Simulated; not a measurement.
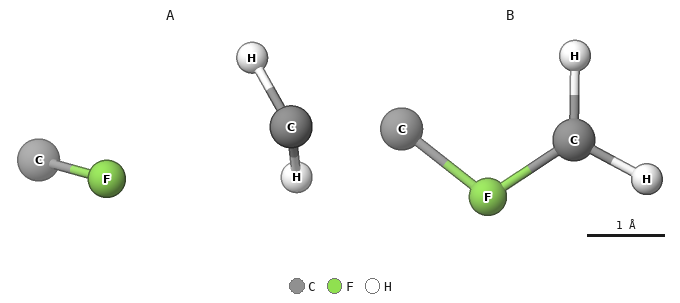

Two geometries of C2H2F (charge −1), drawn at one scale. One is the start of a relaxation, the other its converged end. A ball-and-stick model, seen face on.

Theory: RKS PBE-D4/def2-SVPD. Set-up: force threshold 0.03 eV/Å; at most 250 steps.

> Which one is relaxed?

Structure A is the relaxed one. After 13 accepted moves (14 points after the start) the energy has fallen by 2.682 eV. Largest force component: 4.4 eV/Å at the start, 0.0062 eV/Å at the end. The line search rejected the trial step at point 12 of the run, counted from 0. The forces were under the threshold at step 11 (counted from 0), but the run went on from there. A C atom moves most after the best rigid fit: 0.93 Å. By element the largest moves are C 0.93 Å, F 0.67 Å, H 0.55 Å. Some distances before and after: C–C 2.264 → 3.539 Å, C–F 1.347 → 2.511 Å, C–F 1.440 → 1.315 Å, C–H 1.087 → 1.132 Å. Bonds break: C–F (1.35 → 2.51 Å). Among the angles between lasting bonds that change: H–C–H 117.6° → 99.1°. The run took 13 s on 2 threads of Arm Neoverse V2, with other jobs on the host.
